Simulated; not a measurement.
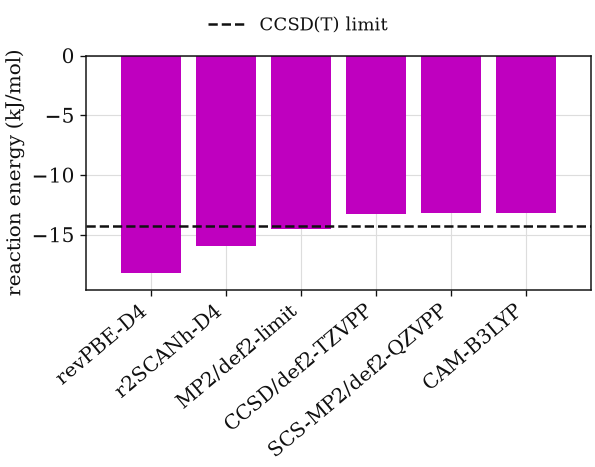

Electronic reaction energy of BSiH₅SO (BO[SiH2]S) + GeSiH₆O₂ (O[SiH2][O][GeH3]) → Si₂H₆SO₂ (O[SiH2]O[SiH2]S) + BGeH₅O (B[O][GeH3]) (SMILES in brackets) at several levels (functionals in def2-TZVPP unless a basis is named), isolated molecules at PBE0-D4 triple-zeta geometries, minima by their frequencies, no zero-point or thermal terms. The line is frozen-core CCSD(T) at the basis limit (MP2 extrapolated from triple and quadruple zeta, plus CCSD(T) less MP2 in a smaller set). No dispersion term is added to CAM-B3LYP. The distance of CCSD/def2-TZVPP and SCS-MP2/def2-QZVPP to the limit includes basis error.

What do zero-point energy and temperature add?

Answer. Zero-point change 1.1 kJ/mol; at 298.15 K and 1 bar the CCSD(T) limit plus thermal terms gives an enthalpy of reaction of −14.0 and a free energy of −9.7 kJ/mol (harmonic PBE0-D4 modes, ideal gas).

Give the values.

Answer.
```tsv
level	kJ/mol	less CCSD(T) limit
revPBE-D4	−18.2	−3.9
r2SCANh-D4	−16.0	−1.7
MP2/def2-limit	−14.5	−0.2
CCSD/def2-TZVPP	−13.3	1.1
SCS-MP2/def2-QZVPP	−13.2	1.1
CAM-B3LYP	−13.2	1.1
CCSD(T) limit	−14.3	0.0
```

Note: no scalar relativity up to krypton; outer-core shells are correlated without core-valence functions, which makes the correlated values less sure; one conformer of each flexible molecule.
